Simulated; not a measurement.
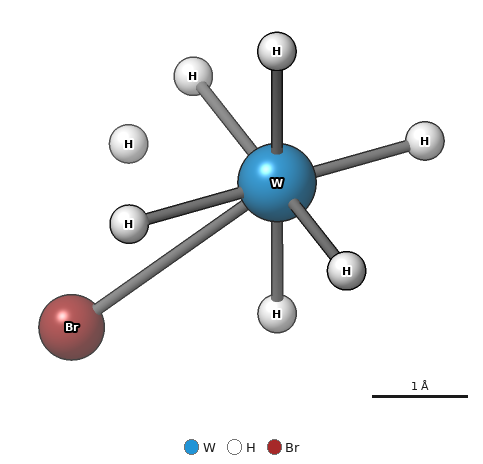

**Figure 1.** The structure as given in the input (ball-and-stick view, seen at a tilt). Sticks mark near contacts. Bond lengths as drawn: Br–W 2.87 Å and H–W 1.72 to 2.07 Å.

Run report: WH$_{7}$Br, geometry relaxation

- system: WH$_{7}$Br
- method: RHF/def2-mTZVP

The input holds or restrains some coordinates. It belongs to a series of runs on one base structure; here: pulled along the bonds that form and break, towards end A.

Output:
```
The last accepted step is kept in [file] (removed where the run ends without a failure and the disk answers)
Engine: dft, x86_64-unknown-linux-gnu
Functional definition: HF
  exchange = exact_x
  correlation = 0
1059 factors; integrals over basis functions are off by at most 7.6e-4 eV
mean field evaluation 1: about -71901.4343 eV, gradient 3.3e1 eV
mean field evaluation 2: about -71901.6551 eV, gradient 3.3e1 eV
mean field evaluation 4: about -71904.9228 eV, gradient 4.1e0 eV
mean field evaluation 8: about -71905.0435 eV, gradient 5.7e-1 eV
mean field evaluation 16: about -71905.0628 eV, gradient 1.3e-5 eV
mean field evaluation 32: about -71905.0501 eV, gradient 1.1e0 eV
mean field evaluation 64: about -71903.2789 eV, gradient 6.7e-1 eV
mean field evaluation 96: about -71903.3624 eV, gradient 3.3e0 eV
mean field evaluation 128: about -71891.0812 eV, gradient 5.0e1 eV
mean field evaluation 160: about -71902.0963 eV, gradient 3.3e1 eV
mean field -71905.06281147 eV, -2642.4623193195 hartree, gradient 1.6e-5 eV, S^2 0.000000; 1 other end points of the search recorded, 0 dependent functions left out
the calculation of the forces begins
reference -71905.06281147 eV, -2642.4623193195 hartree; 28, 28 occupied and 65, 65 virtual orbitals, 1059 factors
relax step   1: F+E_penalty+E_count = -71905.06281147 eV  Δ(F+E_penalty+E_count) = +0.000e0 eV  max|allowed force component| = 3.881e0 eV/Å  E_restraint = 29.58852791 eV  max|allowed force component, restraints' pulls added| = 2.541e1 eV/Å  Δτ_max = 0.0000 Å  (302 SCF iters, accepted)
  distance W 0 - Br 7 = 2.8700 Å
  distance H 8 - H 1 = 1.0073 Å
  distance W 0 - H 1 = 2.0700 Å
  distance H 8 - Br 7 = 2.1094 Å
these checks for a lower state are left out or cut short: starts, cluster_reference, orbital_swaps, neighbouring_geometries, increment
1059 factors; integrals over basis functions are off by at most 3.7e-4 eV
mean field evaluation 192: about -71903.1112 eV, gradient 3.1e0 eV
mean field -71903.67411355 eV, -2642.4112856123 hartree, gradient 2.2e-5 eV, S^2 0.000000; 0 other end points of the search recorded, 0 dependent functions left out
[... from here on the field's lines of each further geometry are left out, up to the last ...]
relax step   2: F+E_penalty+E_count = -71903.67411355 eV  Δ(F+E_penalty+E_count) = +1.389e0 eV  max|allowed force component| = 5.543e0 eV/Å  E_restraint = 14.57736941 eV  max|allowed force component, restraints' pulls added| = 1.792e1 eV/Å  Δτ_max = 0.1971 Å  (96 SCF iters, accepted)
relax step   3: F+E_penalty+E_count = -71904.17524666 eV  Δ(F+E_penalty+E_count) = -5.011e-1 eV  max|allowed force component| = 4.414e0 eV/Å  E_restraint = 5.74700856 eV  max|allowed force component, restraints' pulls added| = 1.129e1 eV/Å  Δτ_max = 0.1949 Å  (90 SCF iters, accepted)
relax step   4: F+E_penalty+E_count = -71905.53514477 eV  Δ(F+E_penalty+E_count) = -1.360e0 eV  max|allowed force component| = 2.244e0 eV/Å  E_restraint = 1.15382365 eV  max|allowed force component, restraints' pulls added| = 5.243e0 eV/Å  Δτ_max = 0.1930 Å  (64 SCF iters, accepted)
relax step   5: F+E_penalty+E_count = -71907.59010403 eV  Δ(F+E_penalty+E_count) = -2.055e0 eV  max|allowed force component| = 2.237e0 eV/Å  E_restraint = 0.09165729 eV  max|allowed force component, restraints' pulls added| = 2.237e0 eV/Å  Δτ_max = 0.1902 Å  (53 SCF iters, accepted)
relax step   6: F+E_penalty+E_count = -71908.85611876 eV  Δ(F+E_penalty+E_count) = -1.266e0 eV  max|allowed force component| = 1.797e0 eV/Å  E_restraint = 0.11263416 eV  max|allowed force component, restraints' pulls added| = 1.167e0 eV/Å  Δτ_max = 0.1947 Å  (51 SCF iters, accepted)
relax step   7: F+E_penalty+E_count = -71909.30335388 eV  Δ(F+E_penalty+E_count) = -4.472e-1 eV  max|allowed force component| = 3.131e0 eV/Å  E_restraint = 0.20218150 eV  max|allowed force component, restraints' pulls added| = 1.701e0 eV/Å  Δτ_max = 0.1959 Å  (46 SCF iters, accepted)
relax step   8: F+E_penalty+E_count = -71909.40846574 eV  Δ(F+E_penalty+E_count) = -1.051e-1 eV  max|allowed force component| = 2.226e0 eV/Å  E_restraint = 0.14466272 eV  max|allowed force component, restraints' pulls added| = 9.548e-1 eV/Å  Δτ_max = 0.2000 Å  (42 SCF iters, accepted)
relax step   9: F+E_penalty+E_count = -71909.48213308 eV  Δ(F+E_penalty+E_count) = -7.367e-2 eV  max|allowed force component| = 1.375e0 eV/Å  E_restraint = 0.09751122 eV  max|allowed force component, restraints' pulls added| = 2.095e-1 eV/Å  Δτ_max = 0.1998 Å  (45 SCF iters, accepted)
relax step  10: F+E_penalty+E_count = -71909.43752434 eV  Δ(F+E_penalty+E_count) = +4.461e-2 eV  max|allowed force component| = 1.713e0 eV/Å  E_restraint = 0.05559714 eV  max|allowed force component, restraints' pulls added| = 7.506e-1 eV/Å  Δτ_max = 0.1344 Å  (40 SCF iters, rejected (line search))
the calculation of the forces begins
reference -71909.49584236 eV, -2642.6252301996 hartree; 28, 28 occupied and 65, 65 virtual orbitals, 1059 factors
relax step  11: F+E_penalty+E_count = -71909.49584236 eV  Δ(F+E_penalty+E_count) = -1.371e-2 eV  max|allowed force component| = 1.446e0 eV/Å  E_restraint = 0.08103366 eV  max|allowed force component, restraints' pulls added| = 7.400e-2 eV/Å  Δτ_max = 0.0666 Å  (39 SCF iters, accepted)
  distance W 0 - Br 7 = 3.8115 Å
  distance H 8 - H 1 = 1.8635 Å
  distance W 0 - H 1 = 1.7311 Å
  distance H 8 - Br 7 = 1.4905 Å
1059 factors; integrals over basis functions are off by at most 3.3e-4 eV
mean field evaluation 288: about -71909.4958 eV, gradient 2.5e-3 eV
```

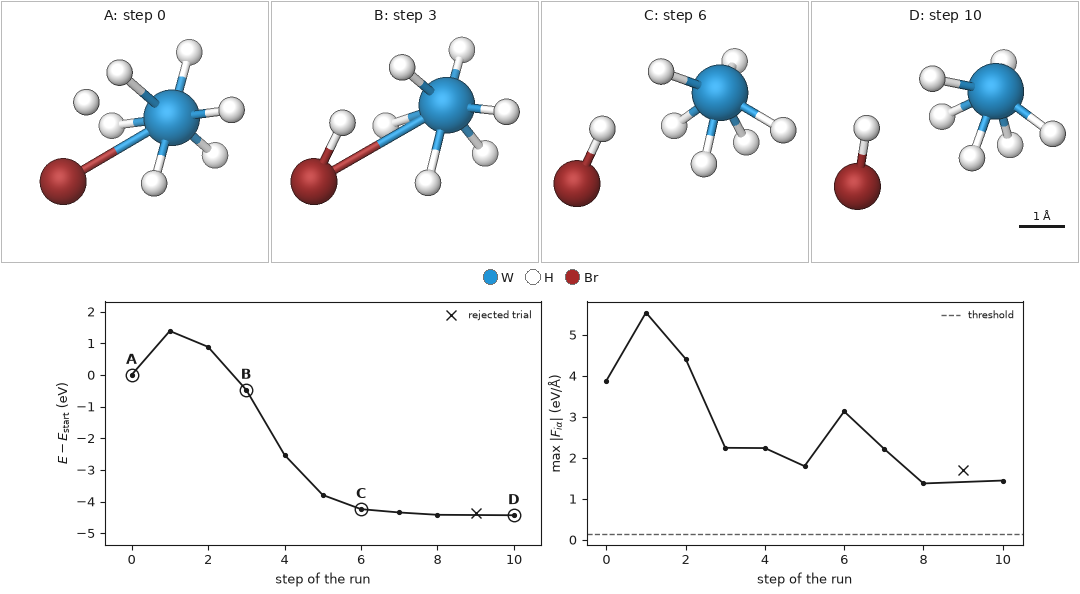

**Figure 2.** Frames of the restrained relaxation (ball-and-stick view, seen at a tilt) above the curves, on which the letters mark them (the first geometry is step 0 here and step 1 in the log).

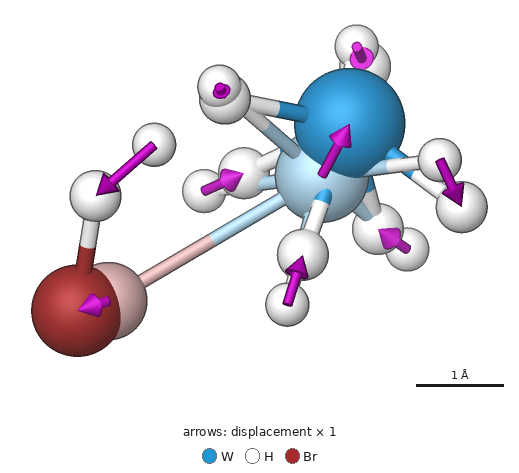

**Figure 3.** Start (faint) and end (solid) with the displacements as pink arrows, at true length (ball-and-stick view, seen at a tilt). The two geometries are laid on each other by the best rigid fit. The energy falls by 4.433 eV in 10 geometry steps. Largest force component: 3.9 eV/Å at the start, 1.4 eV/Å at the end. The line search rejected the trial step at point 9 (counted from 0) and went back. H9 moves most after the best rigid fit: 0.90 Å. By element the largest moves are H 0.90 Å, W 0.73 Å, Br 0.43 Å. Among the contacts that change: W1–Br8 2.870 → 3.812 Å, Br8–H9 2.109 → 1.490 Å, W1–H2 2.070 → 1.731 Å, W1–H4 1.720 → 1.634 Å. New bonds form: Br8–H9 (2.11 → 1.49 Å). Bonds break: W1–Br8 (2.87 → 3.81 Å). Among the angles that change: H4–W1–H6 180.0° → 124.2°, H3–W1–H5 180.0° → 124.7°, H2–W1–H7 180.0° → 129.2°. (Atoms are counted from 1 in the order of the input.)

```
mean field -71909.49584236 eV, -2642.6252301996 hartree, gradient 7.5e-5 eV, S^2 0.000000; 1 other end points of the search recorded, 0 dependent functions left out
the calculation of the forces begins
reference -71909.49584236 eV, -2642.6252301996 hartree; 28, 28 occupied and 65, 65 virtual orbitals, 1059 factors
Total energy: -71909.49584236 eV, -2642.6252301996 hartree
Atom 0 at    -0.473157    -0.471480     0.284647 Å, force    -0.972605    -1.003968    -0.586919 eV/Å
Atom 1 at     0.068167     0.024554     1.852321 Å, force     0.049239     0.030171     0.210075 eV/Å
Atom 2 at     1.113740    -0.117664     0.082046 Å, force     0.054057    -0.026928     0.017779 eV/Å
Atom 3 at    -0.082384     1.098405     0.055799 Å, force    -0.026455     0.043986     0.017654 eV/Å
Atom 4 at    -1.772049     0.345842    -0.508826 Å, force     0.010902    -0.010193     0.017260 eV/Å
Atom 5 at     0.281879    -1.789026    -0.536519 Å, force    -0.009081     0.010241     0.021936 eV/Å
Atom 6 at     0.049925     0.019297    -1.205174 Å, force     0.011021     0.008670    -0.014639 eV/Å
Atom 7 at     2.049731     2.235975     1.197113 Å, force    -0.016180    -0.177002     1.445709 eV/Å
Atom 8 at     1.346649     1.344297     2.162594 Å, force     0.899101     1.125022    -1.128856 eV/Å
Dipole moment:    -0.666099    -0.671328     0.391527 e Å
```

Trajectory as extended XYZ (Å, eV, eV/Å), 11 frames, from step=1 to step=11:
```
9
Properties=species:S:1:pos:R:3:forces:R:3 step=1 energy=-71905.06281
W     0.0000    0.0000    0.0000    3.8808   3.6089   1.7415
H     0.0000    0.0000    2.0700    2.1346   2.2214   1.1132
H     1.7200    0.0000    0.0000    1.3694  -2.4025  -1.0376
H     0.0000    1.7200    0.0000   -2.4070   1.4500  -1.1709
H    -1.7200    0.0000    0.0000   -1.0989  -0.8512  -0.1529
H     0.0000   -1.7200    0.0000   -0.9491  -1.0228  -0.3036
H     0.0000    0.0000   -1.7200    0.1530   0.1316   0.3005
Br    1.8861    1.9648    0.9050   -0.3383  -0.2616  -0.1097
H     0.6964    0.7254    2.1290   -2.7444  -2.8738  -0.3804
9
Properties=species:S:1:pos:R:3:forces:R:3 step=2 energy=-71903.67411
W    -0.0766   -0.0833    0.0255    5.5426   5.4620   4.5751
H    -0.0761   -0.0793    2.0000    1.1311   1.1584   0.5583
H     1.7266   -0.0229   -0.0092    0.2440  -1.7201  -1.4966
H    -0.0225    1.7269   -0.0103   -1.7507   0.2285  -1.6902
H    -1.7356   -0.0089   -0.0013   -2.2835  -0.4704  -0.9714
H    -0.0097   -1.7354   -0.0028   -0.6207  -2.3377  -1.2002
H     0.0009    0.0007   -1.7154   -0.2372  -0.2841   0.4335
Br    1.9486    2.0311    1.0262   -1.1419  -1.1022   1.1075
H     0.8270    0.8613    2.0713   -0.8838  -0.9343  -1.3161
9
Properties=species:S:1:pos:R:3:forces:R:3 step=3 energy=-71904.17525
W    -0.1265   -0.1385    0.0918    3.9764   4.1014   4.4142
H    -0.1485   -0.1554    1.9462   -0.1410  -0.1577   0.2647
H     1.7219   -0.0370   -0.0326   -1.1132  -0.7521  -1.5738
H    -0.0373    1.7213   -0.0367   -0.8811  -1.2660  -1.7821
H    -1.7700   -0.0106   -0.0217   -2.2294   0.5048  -1.5206
H    -0.0139   -1.7715   -0.0268    0.3617  -2.4352  -1.7435
H    -0.0062   -0.0073   -1.7042   -0.5301  -0.5642   0.8299
Br    2.0062    2.0926    1.1503   -1.2660  -1.3301   2.6589
H     0.9568    0.9965    2.0179    1.8227   1.8991  -1.5477
9
Properties=species:S:1:pos:R:3:forces:R:3 step=4 energy=-71905.53515
W    -0.2006   -0.2154    0.1596    2.0892   2.2439   1.2966
H    -0.1911   -0.2003    1.9186    0.0504   0.0502   1.2418
H     1.6710   -0.0335   -0.0703   -2.1224  -0.0513  -0.8950
H    -0.0389    1.6650   -0.0796   -0.1421  -2.2392  -1.0191
H    -1.8199    0.0216   -0.0688   -1.6733   1.1917  -1.4689
H     0.0149   -1.8267   -0.0788    1.1024  -1.8850  -1.6607
H    -0.0242   -0.0258   -1.6805   -0.3836  -0.4240   1.2827
Br    2.0843    2.1724    1.3070   -1.0038  -1.0551   2.0823
H     1.0871    1.1329    1.9769    2.0832   2.1688  -0.8598
9
Properties=species:S:1:pos:R:3:forces:R:3 step=5 energy=-71907.59010
W    -0.2859   -0.3029    0.2221    0.3441   0.4806  -0.7836
H    -0.1422   -0.1497    1.9585    0.5538   0.5431   1.0930
H     1.4977   -0.0138   -0.1222   -2.1659  -0.0390  -0.2251
H    -0.0243    1.4848   -0.1384   -0.0770  -2.2374  -0.2584
H    -1.8827    0.1374   -0.1810   -0.1945   0.7910  -0.9402
H     0.1245   -1.8966   -0.2047    0.7608  -0.2961  -1.0503
H    -0.0435   -0.0491   -1.5816   -0.0381  -0.0935   1.4227
Br    2.1579    2.2499    1.4512   -0.6524  -0.6805   1.1740
H     1.1810    1.2302    1.9802    1.4689   1.5318  -0.4321
9
Properties=species:S:1:pos:R:3:forces:R:3 step=6 energy=-71908.85612
W    -0.3282   -0.3422    0.2930   -0.7359  -0.7069  -1.7970
H    -0.0696   -0.0813    2.0024    0.6521   0.6085   0.9001
H     1.3121   -0.0273   -0.1606   -1.1495   0.0498   0.1264
H    -0.0417    1.2955   -0.1808    0.0312  -1.1673   0.1102
H    -1.8643    0.2142   -0.2962    0.4067   0.2377  -0.4281
H     0.1953   -1.8778   -0.3304    0.2179   0.4136  -0.4397
H    -0.0187   -0.0338   -1.4256   -0.0956  -0.1387   1.0448
Br    2.1803    2.2748    1.4870   -0.4314  -0.4457   0.8363
H     1.2173    1.2681    1.9951    1.1044   1.1490  -0.3530
9
Properties=species:S:1:pos:R:3:forces:R:3 step=7 energy=-71909.30335
W    -0.3903   -0.3965    0.3716   -1.0641  -1.0900  -3.1311
H    -0.0046   -0.0446    2.0391    0.5623   0.5265   0.7107
H     1.1496    0.0133   -0.1043   -0.0697  -0.2752   0.3814
H    -0.0133    1.1372   -0.1373   -0.2620  -0.0495   0.3480
H    -1.7934    0.2688   -0.4705    0.5117  -0.2683   0.3971
H     0.2374   -1.7988   -0.5046   -0.2730   0.5297   0.4336
H    -0.0484   -0.0830   -1.2731   -0.0468  -0.0451   0.5110
Br    2.1785    2.2763    1.4106   -0.2191  -0.2212   0.8201
H     1.2669    1.3176    2.0526    0.8609   0.8931  -0.4708
9
Properties=species:S:1:pos:R:3:forces:R:3 step=8 energy=-71909.40847
W    -0.4111   -0.4160    0.3365   -1.1458  -1.1427  -2.2264
H     0.0609    0.0148    1.9611    0.4000   0.3644   0.4788
H     1.1475   -0.0395   -0.0794   -0.0828  -0.0905   0.2385
H    -0.0647    1.1335   -0.1241   -0.0622  -0.0629   0.2372
H    -1.7931    0.2627   -0.5002    0.3215  -0.1669   0.3087
H     0.2220   -1.8006   -0.5327   -0.1601   0.3370   0.3292
H    -0.0515   -0.0905   -1.2800    0.0376   0.0287   0.3658
Br    2.1455    2.2558    1.3668   -0.2618  -0.2895   1.2276
H     1.3271    1.3700    2.2360    0.9537   1.0224  -0.9594
9
Properties=species:S:1:pos:R:3:forces:R:3 step=9 energy=-71909.48213
W    -0.4575   -0.4598    0.3050   -1.2867  -1.2558  -0.6778
H     0.0800    0.0315    1.8760    0.1190   0.1048   0.2900
H     1.1408   -0.1308    0.0982   -0.0585   0.1100  -0.1183
H    -0.1230    1.1260    0.0542    0.1580  -0.0516  -0.0782
H    -1.7428    0.3102   -0.5465   -0.0371   0.0259   0.1088
H     0.2458   -1.7605   -0.5782    0.0583  -0.0363   0.1035
H     0.0085   -0.0305   -1.2206    0.2095   0.2008   0.0785
Br    2.0755    2.2478    1.2237   -0.0511  -0.1869   1.3746
H     1.3552    1.3563    2.1723    0.8885   1.0891  -1.0813
9
Properties=species:S:1:pos:R:3:forces:R:3 step=10 energy=-71909.43752 accepted=F
W    -0.4953   -0.4899    0.2746   -0.0964  -0.1860  -0.4397
H     0.0894    0.0464    1.8145   -0.1672  -0.1762   0.1349
H     1.1040   -0.1258    0.0854   -0.1611  -0.1860   0.1150
H    -0.0886    1.0920    0.0593   -0.2084  -0.1958   0.1081
H    -1.7811    0.3278   -0.5133   -0.1542   0.1076  -0.0927
H     0.2625   -1.7940   -0.5399    0.0898  -0.1623  -0.0804
H     0.0968    0.0588   -1.1728   -0.2399  -0.2087  -0.0590
Br    2.0261    2.2185    1.1664   -0.0136  -0.2235   1.7133
H     1.3687    1.3564    2.2097    0.9508   1.2310  -1.3996
9
Properties=species:S:1:pos:R:3:forces:R:3 step=11 energy=-71909.49584
W    -0.4732   -0.4715    0.2846   -0.9726  -1.0040  -0.5869
H     0.0682    0.0246    1.8523    0.0492   0.0302   0.2101
H     1.1137   -0.1177    0.0820    0.0541  -0.0269   0.0178
H    -0.0824    1.0984    0.0558   -0.0265   0.0440   0.0177
H    -1.7720    0.3458   -0.5088    0.0109  -0.0102   0.0173
H     0.2819   -1.7890   -0.5365   -0.0091   0.0102   0.0219
H     0.0499    0.0193   -1.2052    0.0110   0.0087  -0.0146
Br    2.0497    2.2360    1.1971   -0.0162  -0.1770   1.4457
H     1.3466    1.3443    2.1626    0.8991   1.1250  -1.1289
```

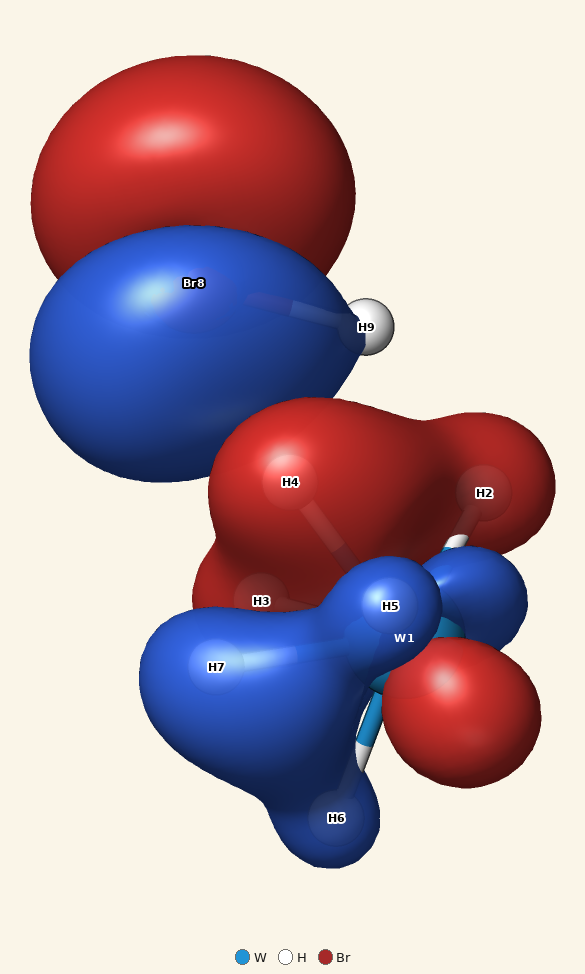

**Figure 4.** The HOMO at ±0.08 Å⁻³ᐟ² (red and blue are the two phases), seen at an oblique angle. Its energy is −10.52 eV.

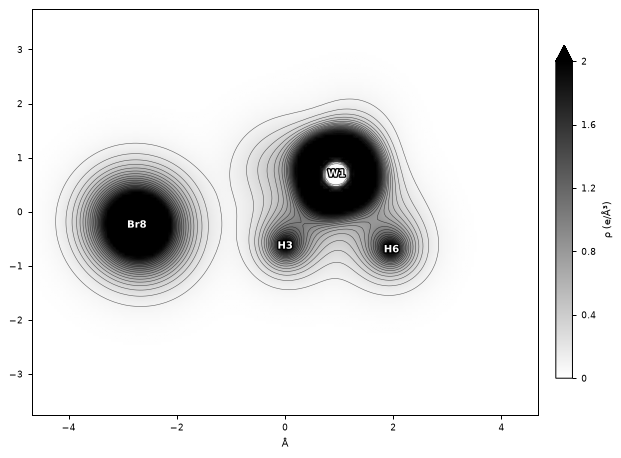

**Figure 5.** Total electron density on the plane of atoms H3, W1 and H6.

The run was set up as follows.

Input:
```yaml
crystal:
  periodic: [false, false, false]
  atoms:
    - { symbol: W, position_ang: [0.0, 0.0, 0.0] }
    - { symbol: H, position_ang: [0.0, 0.0, 2.07] }
    - { symbol: H, position_ang: [1.72, 0.0, 0.0] }
    - { symbol: H, position_ang: [0.0, 1.72, 0.0] }
    - { symbol: H, position_ang: [-1.72, 0.0, 0.0] }
    - { symbol: H, position_ang: [0.0, -1.72, 0.0] }
    - { symbol: H, position_ang: [0.0, 0.0, -1.72] }
    - { symbol: Br, position_ang: [1.8861, 1.9648, 0.905] }
    - { symbol: H, position_ang: [0.6964, 0.7254, 2.129] }
basis:
  gaussian: { orbitals: def2-mTZVP }
hamiltonian:
  xc: hf
relax:
  f_tol: 0.15
  max_steps: 25
  restrain:
    - { distance: [0, 7], at: 3.77, k: 30.0 }
    - { distance: [8, 1], at: 1.86, k: 30.0 }
    - { distance: [0, 1], at: 1.72, k: 30.0 }
    - { distance: [8, 7], at: 1.55, k: 30.0 }
output:
  orbitals: {}
```

Run as:
```bash
dft run input.yaml --threads 1 --pin off --max-ram 2048MiB --backend cpu --events-out ev --progress --plain --runs-dir out
```

Summary:

```csv
quantity,value
outcome,converged under the restraints of the input
total energy,−71909.4958 eV
mean-field energy,−71909.4958 eV
"largest force (length of the vector) at the end, held atoms and coordinates included",1.830 eV/Å
hardware,"1 thread of AMD EPYC (Zen 3), 32 GiB of memory available, shared host"
wall time,37 s
peak memory,0.24 GiB
```
